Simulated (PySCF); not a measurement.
**Run report: C6H10OSi, NMR shielding calculation**

C6H10OSi, SMILES COC1=CC(C)=C[SiH2]1, computed with common gauge origin LDA/3-21G NMR shielding, non-relativistic, gas phase (PySCF 2.14.0).

Some settings of this run were made unusual or wrong on purpose. The geometry comes from this level: GFN2-xTB. Figures and captions count atoms from 1; the log counts them from 0 in places.

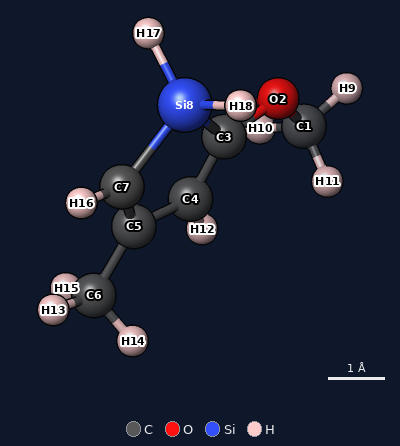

**Figure 1.** The structure as given in the input (ball-and-stick view, seen at a tilt; atoms are numbered from 1 in the order of the input).

### Outcome

| quantity | value |
| --- | --- |
| outcome | converged |
| total energy | −592.235496 hartree |
| HOMO | −4.54 eV |
| LUMO | −1.36 eV |
| dipole moment | 1.90 D |
| isotropic shielding, C | 120.0 to 267.0 ppm |
| isotropic shielding, O | 95.6 ppm |
| isotropic shielding, Si | 549.0 ppm |
| isotropic shielding, H | −180.5 to 89.0 ppm |
| hardware | 1 CPU thread, shared host |
| wall time | 5.5 s |
| peak memory | 0.36 GiB |

Some settings of this run were drawn to be unusual or wrong; see gauge = [2, 0, 0]. It converged; results that depend on the unusual settings are not reference values.

### The input
```
{"job": {"kind": "nmr", "xc": "LDA", "basis": "3-21G", "pop": false, "gauge": [2, 0, 0], "scf": {"max_cycle": 55}}, "charge": 0, "multiplicity": 1}
C     -2.832741     0.827350     0.517128
O     -2.283162    -0.389888     0.065718
C     -0.935796    -0.469055    -0.029613
C     -0.019141     0.472044     0.250052
C      1.366990     0.068295     0.040736
C      2.448198     1.058156     0.329456
C      1.565750    -1.186674    -0.403482
Si    -0.075336    -2.062295    -0.624167
H     -3.912824     0.691159     0.525346
H     -2.571291     1.650519    -0.155218
H     -2.484453     1.066020     1.527009
H     -0.227366     1.470192     0.606559
H      3.429661     0.633887     0.132533
H      2.402646     1.371305     1.372706
H      2.317990     1.946752    -0.288427
H      2.555740    -1.571691    -0.585434
H     -0.432997    -2.388185    -2.004964
H     -0.320627    -3.181573     0.285745
```

The first line tells a small driver script what to run in PySCF; the rest is the geometry in Å.

Run as:
```bash
OMP_NUM_THREADS=1 python <driver script> task.json out
```

### Output
```
final grid: 144104 points
cycle   1  E = -592.1287768636  dE =  6.055e-01  |g| = 6.507e-01  |ddm| = 4.291e+00
cycle   2  E = -591.9565577671  dE =  1.722e-01  |g| = 1.058e+00  |ddm| = 2.156e+00
cycle   3  E = -592.2254956396  dE = -2.689e-01  |g| = 1.915e-01  |ddm| = 1.389e+00
cycle   4  E = -592.2342601486  dE = -8.765e-03  |g| = 6.258e-02  |ddm| = 2.993e-01
cycle   5  E = -592.2351399451  dE = -8.798e-04  |g| = 3.766e-02  |ddm| = 1.156e-01
cycle   6  E = -592.2354840037  dE = -3.441e-04  |g| = 5.936e-03  |ddm| = 4.276e-02
cycle   7  E = -592.2354905167  dE = -6.513e-06  |g| = 4.543e-03  |ddm| = 1.469e-02
cycle   8  E = -592.2354959502  dE = -5.433e-06  |g| = 1.114e-03  |ddm| = 6.067e-03
cycle   9  E = -592.2354962639  dE = -3.137e-07  |g| = 2.367e-04  |ddm| = 1.322e-03
cycle  10  E = -592.2354962809  dE = -1.703e-08  |g| = 4.054e-05  |ddm| = 4.212e-04
cycle  11  E = -592.2354962814  dE = -5.250e-10  |g| = 1.283e-05  |ddm| = 7.847e-05
converged SCF energy = -592.2354962814

GIAO shielding tensors (ppm)
atom      isotropic    diamagn.    paramagn.     s11        s22        s33       span
  0 C      120.048     226.230    -106.182      7.134    101.147    251.862    244.728
  1 O       95.600     404.775    -309.175    -61.616    124.046    224.371    285.987
  2 C      207.958     502.784    -294.826     57.049    218.389    348.436    291.387
  3 C      245.086     497.383    -252.297    145.682    223.170    366.405    220.723
  4 C      237.767     534.876    -297.109     82.122    242.504    388.676    306.554
  5 C      267.037     403.739    -136.702    237.872    277.072    286.165     48.293
  6 C      248.378     485.171    -236.793     80.448    291.453    373.233    292.785
  7 Si     548.967     949.023    -400.056    516.373    560.762    569.766     53.393
  8 H     -180.465    -291.842     111.377   -321.499   -275.474     55.579    377.078
  9 H       36.323      48.229     -11.905   -113.682     25.089    197.563    311.244
 10 H       37.563      50.281     -12.718   -112.563     26.980    198.273    310.836
 11 H       71.503     106.304     -34.801    -51.015     98.721    166.803    217.818
 12 H       78.656     112.511     -33.856     66.997     77.563     91.408     24.411
 13 H       56.589      75.919     -19.330     10.073     52.843    106.850     96.777
 14 H       55.808      74.495     -18.687      8.780     52.130    106.515     97.735
 15 H       89.010     129.682     -40.672      2.390    113.794    150.847    148.457
 16 H      -40.984     -42.261       1.277   -151.190   -107.882    136.120    287.310
 17 H      -39.881     -40.803       0.922   -150.092   -106.416    136.864    286.956
```

Hardware: one thread of AMD EPYC 9R14. The machine was shared with other jobs.
